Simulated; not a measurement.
# Zone-centre vibrations of LaSb

LaSb in the cubic space group F4̄3m, with a = 7.180 Å. The modes were computed with PBEsol by linear response (a plane-wave cutoff of 420 eV and 8 × 8 × 8 k-points), at the computed lattice constants. Each line is drawn with a width of 12 cm⁻¹, chosen for the plot; the lines are those of transverse modes, and the longitudinal ones of polar modes lie higher.

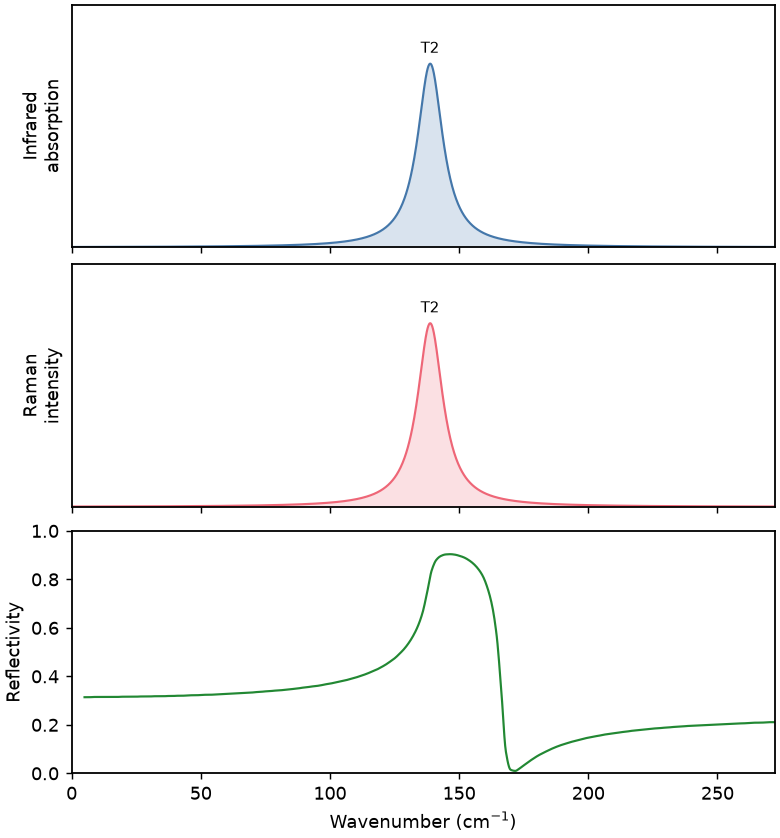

With two atoms in the primitive cell there are 3 optical modes. The two transverse ones lie at 138.8 cm⁻¹; the longitudinal one is lifted by its electric field. The crystal lacks a centre of inversion, which lets a mode appear in both spectra: 139 cm⁻¹. The vibrations raise the dielectric constant from 8.68 (electrons alone) to 12.62. By the Lyddane–Sachs–Teller relation the longitudinal partner of the single infrared mode then lies at 167 cm⁻¹. More than 80 % of the light is reflected from about 140 to 160 cm⁻¹: the reststrahlen band. The reflectivity treats each mode as an oscillator whose damping is assumed to be 2 % of its frequency.

This is a hypothetical crystal: its structure was drawn up for calculations, not measured.

The run (DFPT phonons and Raman tensors, PBEsol, LaSb, 2 atoms, k-mesh 8×8×8, cutoff 420 eV) took 2.1 min on 4 threads of Arm Neoverse V1, shared host.
